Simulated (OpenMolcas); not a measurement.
**Single-point calculation of SiH₂F (part 1 of 2)**

The run: single-point calculation of SiH₂F, multiplicity 4, SMILES F[SiH2]. Method and program: HF/STO-3G, ROHF (OpenMolcas 26.06).

The geometry is that of the parent species in another charge or spin state. The geometry comes from this level: GFN2-xTB.

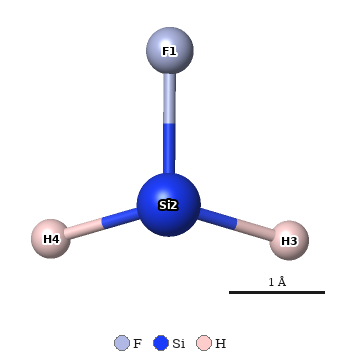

Fig. 1: The input geometry (ball-and-stick view, seen at a tilt; atoms are numbered from 1 in the order of the input).

Input file:
```
&GATEWAY
BasLib
$CurrDir
Coord
geom.xyz
Basis
STO-3G
Group
NoSym
&SEWARD
&SCF
UHF
Spin
4
PrOrbitals
1 1
&RASSCF
FileOrb
$Project.UnaOrb
Spin
4
Nactel
3 0 0
Inactive
11
Ras2
3
OutOrbitals
Canonical
OrbListing
Nothing
```

File geom.xyz:
```
4

F      1.205590     0.647540    -0.425510
Si    -0.122150    -0.264920    -0.246870
H     -1.219930     0.678520    -0.261640
H      0.136490    -1.061140     0.934020
```

Launched with:
```bash
export MOLCAS_MEM=1860
pymolcas step1.inp > step1.log
```

The program's output:
```
--- Start Module: gateway ---

                                              &GATEWAY

                       available to each process: 1.9 GB of memory, 1 thread

 Basis Set     1 Label: F.STO-3G
 Basis set is read from library:.
 basistype.tbl is not found

 Basis Set     2 Label: SI.STO-3G
 Basis set is read from library:.
 basistype.tbl is not found

 Basis Set     3 Label: H.STO-3G
 Basis set is read from library:.
 basistype.tbl is not found

++    Symmetry information:
      ---------------------

                    Character Table for C1

                             E
                    a        1  x, y, xy, Rz, z, xz, Ry, yz, Rx, I
--

++    Basis set information:
      ----------------------

      Basis set label: F.STO-3G.........

      Electronic valence basis set:
      ------------------
      Associated Effective Charge   9.000000 au
      Associated Actual Charge      9.000000 au
      Nuclear Model: Point charge

      Shell  nPrim  nBasis  Cartesian Spherical Contaminant
         s       6       2        X
         p       3       1        X

      Basis set label: SI.STO-3G.........

      Electronic valence basis set:
      ------------------
      Associated Effective Charge  14.000000 au
      Associated Actual Charge     14.000000 au
      Nuclear Model: Point charge

      Shell  nPrim  nBasis  Cartesian Spherical Contaminant
         s       9       3        X
         p       6       2        X

      Basis set label: H.STO-3G.........

      Electronic valence basis set:
      ------------------
      Associated Effective Charge   1.000000 au
      Associated Actual Charge      1.000000 au
      Nuclear Model: Point charge

      Shell  nPrim  nBasis  Cartesian Spherical Contaminant
         s       3       1        X
--

++    Molecular structure info:
      -------------------------

                    ************************************************
                    **** Cartesian Coordinates / bohr, angstrom ****
                    ************************************************

     Center  Label                x              y              z                     x              y              z
        1      F1               2.278235       1.223673      -0.804097              1.205590       0.647540      -0.425510
        2      SI2             -0.230830      -0.500626      -0.466517             -0.122150      -0.264920      -0.246870
        3      H3              -2.305334       1.282217      -0.494428             -1.219930       0.678520      -0.261640
        4      H4               0.257929      -2.005264       1.765042              0.136490      -1.061140       0.934020

                    ***************************************
                    *    InterNuclear Distances / bohr    *
                    ***************************************

               1 F1            2 SI2           3 H3            4 H4
    1 F1       0.000000
    2 SI2      3.063099        0.000000
    3 H3       4.594390        2.735484        0.000000
    4 H4       4.594361        2.735448        4.741629        0.000000

                    *******************************************
                    *    InterNuclear Distances / angstrom    *
                    *******************************************

               1 F1            2 SI2           3 H3            4 H4
    1 F1       0.000000
    2 SI2      1.620922        0.000000
    3 H3       2.431247        1.447556        0.000000
    4 H4       2.431231        1.447537        2.509162        0.000000

                    **************************************
                    *    Valence Bond Angles / degree    *
                    **************************************
                          Atom centers                 Phi
                      3 H3       2 SI2      4 H4       120.15
--

            Nuclear Potential Energy             55.49945726 au

--- Stop Module: gateway /rc=_RC_ALL_IS_WELL_ ---

--- Start Module: seward ---

                                              &SEWARD

                       available to each process: 1.9 GB of memory, 1 thread

               SEWARD will generate:
                  Multipole Moment integrals up to order  2
                  Kinetic Energy integrals
                  Nuclear Attraction integrals (point charge)
                  One-Electron Hamiltonian integrals
                  Velocity integrals
                  Orbital angular momentum around (  0.7095   0.1738  -0.5521 )
                  Velocity quadrupole around (  0.7095   0.1738  -0.5521 )
                  Two-Electron Repulsion integrals

                   Integrals are discarded if absolute value <: 1.00E-14
                   Integral cutoff threshold is set to       <: 1.00E-16

            Nuclear Potential Energy             55.49945726 au

      Basis set specifications :
      Symmetry species         a
      Basis functions           16

--- Stop Module: seward /rc=_RC_ALL_IS_WELL_ ---

--- Start Module: scf ---

                                                &SCF

                       available to each process: 1.9 GB of memory, 1 thread

++    Input section:
      --------------

      Header of the integral files:

      Cartesian coordinates in angstrom:
      -----------------------------------------------------
      No.  Label        X            Y            Z
      -----------------------------------------------------
       1   F1         1.20559000   0.64754000  -0.42551000
       2   SI2       -0.12215000  -0.26492000  -0.24687000
       3   H3        -1.21993000   0.67852000  -0.26164000
       4   H4         0.13649000  -1.06114000   0.93402000
      -----------------------------------------------------
      Nuclear repulsion energy =   55.49945726
--

++    Orbital specifications:
      -----------------------

      Symmetry species               1
                                     a
      Frozen orbitals                0
      Start temperature = 0.500
      End temperature   = 0.010
      Temperature Factor= 0.460
      Deleted orbitals               0
      Total number of orbitals      16
      Number of basis functions     16
--

      Molecular charge                           0.000

++    Optimization specifications:
      ----------------------------

      SCF Algorithm: Conventional USCF
      D(i)-D(i-1) density differences are used
      Number of density matrices in core                 5
      Maximum number of NDDO SCF iterations            400
      Maximum number of HF SCF iterations              400
      Threshold for SCF energy change             1.00E-09
      Threshold for density matrix                1.00E-04
      Threshold for Fock matrix                   1.50E-04
      Threshold for linear dependence             1.00E-09
      Threshold at which DIIS is turned on        1.50E-01
      Maximum depth in the DIIS procedure                5
      Maximum depth in the BFGS Hessian update          30
      Threshold at which QNR/C2DIIS is turned on  7.50E-02
      Threshold for Norm(delta) (QNR/C2DIIS)      1.00E-03
      All orbitals punched on: UHFORB
--

      Input vectors read from INPORB
      Orbital file label: *Guess orbitals

++ Convergence information
                               UHF SCF        iterations: Energy and convergence statistics

Iter     Tot. SCF        One-elec.       Two-elec.     Energy      Max Dij or  Max Fij      DNorm      TNorm      AccCon     Time
         Energy          Energy          Energy        Change      Delta Norm                                                in Sec.
   1  -381.631827671  -646.014900399   208.883615468   0.00E+00    5.50E-02*   3.06E-01*    8.55E+00   6.94E+01   None         0.
   2  -383.388295803  -651.616931343   212.729178280  -1.76E+00*   4.87E-01*   1.59E-01*    3.22E+00   6.96E+01   EDIIS        0.
   3  -383.719443409  -646.898022703   207.679122035  -3.31E-01*   2.70E-01*   2.93E-01*    2.38E+00   6.91E+01   EDIIS        0.
   4  -384.018370775  -652.154304678   212.636476643  -2.99E-01*   8.33E-01*   1.62E-01*    2.65E+00   6.96E+01   EDIIS        0.
   5  -384.090427253  -647.897728258   208.307843745  -7.21E-02*   1.76E-01*   1.72E-01*    2.71E+00   6.92E+01   EDIIS        0.
   6  -384.278713696  -650.592683068   210.814512113  -1.88E-01*   5.59E-01*   1.05E-01*    2.36E+00   6.94E+01   EDIIS        0.
   7  -384.325898797  -649.004197469   209.178841413  -4.72E-02*   2.37E-01*   1.30E-01*    7.27E-01   6.93E+01   EDIIS        0.
   8  -384.356140439  -648.982374588   209.126776890  -3.02E-02*   2.44E-01*   5.81E-02*    6.78E-01   6.93E+01   EDIIS        0.
   9  -384.376119231  -648.816738121   208.941161631  -2.00E-02*   1.61E-01*   4.17E-02*    5.60E-01   6.92E+01   EDIIS        0.
  10  -384.387425944  -648.777950561   208.891067358  -1.13E-02*   1.04E-01*   2.73E-02*    4.82E-01   6.92E+01   EDIIS        0.
  11  -384.393089358  -648.772781050   208.880234432  -5.66E-03*   7.76E-02*   1.90E-02*    3.70E-01   6.92E+01   EDIIS        0.

       Fermi aufbau procedure completed!
      nOcc(alpha)=   14
      nOcc(beta) =   11

  12  -384.395817030  -648.777137837   208.881863547  -2.73E-03*   2.72E-02*   4.54E-02*    2.71E-01   6.92E+01   c2DIIS       0.
  13  -384.398219285  -648.789546660   208.891870115  -2.40E-03*   1.52E-02*   3.99E-03*    9.26E-02   6.93E+01   QNRc2DIIS    0.
  14  -384.398275308  -648.798653845   208.900921277  -5.60E-05*   1.19E-02*   1.72E-03*    2.12E-02   6.93E+01   QNRc2DIIS    0.
  15  -384.398289003  -648.801848115   208.904101852  -1.37E-05*   1.05E-03*   2.67E-04*    1.77E-02   6.93E+01   QNRc2DIIS    0.
  16  -384.398289353  -648.801860617   208.904114005  -3.50E-07*   3.56E-03*   2.12E-04*    2.74E-03   6.93E+01   QNRc2DIIS    0.
  17  -384.398289976  -648.801897346   208.904150111  -6.23E-07*   1.76E-04    2.39E-05     9.99E-03   6.93E+01   QNRc2DIIS    0.
  18  -384.398289979  -648.801940417   208.904193179  -3.25E-09*   1.74E-05    3.34E-06     3.85E-04   6.93E+01   QNRc2DIIS    0.
  19  -384.398289979  -648.801948006   208.904200767  -7.30E-11    1.43E-05    1.30E-06     3.87E-05   6.93E+01   QNRc2DIIS    0.

       Convergence after  19 Iterations
--

 *****************************************************************************************************************************
 *                                             SCF/KS-DFT Program, Final results                                             *
 *                                                       Final Results                                                       *
 *****************************************************************************************************************************

::    Total SCF energy                               -384.3982899791
      One-electron energy                            -648.8019480061
      Two-electron energy                             208.9042007675
      Nuclear repulsion energy                         55.4994572596
      Kinetic energy (interpolated)                   380.8059498770
      Virial theorem                                    1.0094335188
      Total spin, S(S+1)                                3.7547457554
      Total spin, S                                     1.5011860872
      Max non-diagonal density matrix element           0.0000093387
      Max non-diagonal Fock matrix element              0.0000014361

      All orbitals with orbital energies smaller than  E(LUMO)+0.5 are printed

++    Molecular orbitals:
      -------------------

      Title: UHF orbitals (alpha)

      Molecular orbitals for symmetry species 1: a

          Orbital            1         2         3         4         5         6         7         8         9        10
          Energy          -67.7778  -26.1630   -5.8111   -3.8515   -3.8382   -3.8240   -1.7074   -0.7929   -0.7866   -0.6877
          Occ. No.          1.0000    1.0000    1.0000    1.0000    1.0000    1.0000    1.0000    1.0000    1.0000    1.0000

          Orbital           11        12        13        14        15        16
          Energy           -0.5742   -0.3923   -0.2135    0.0486    0.5496    0.6564
          Occ. No.          1.0000    1.0000    1.0000    1.0000    0.0000    0.0000

--

      All orbitals with orbital energies smaller than  E(LUMO)+0.5 are printed

++    Molecular orbitals:
      -------------------

      Title: UHF orbitals (beta)

      Molecular orbitals for symmetry species 1: a
```

Time and hardware: the OpenMolcas run behind this (4 atoms in its input) needed 2.1 s on one thread of Arm Neoverse V2. The host was shared with other jobs, which can slow a run.
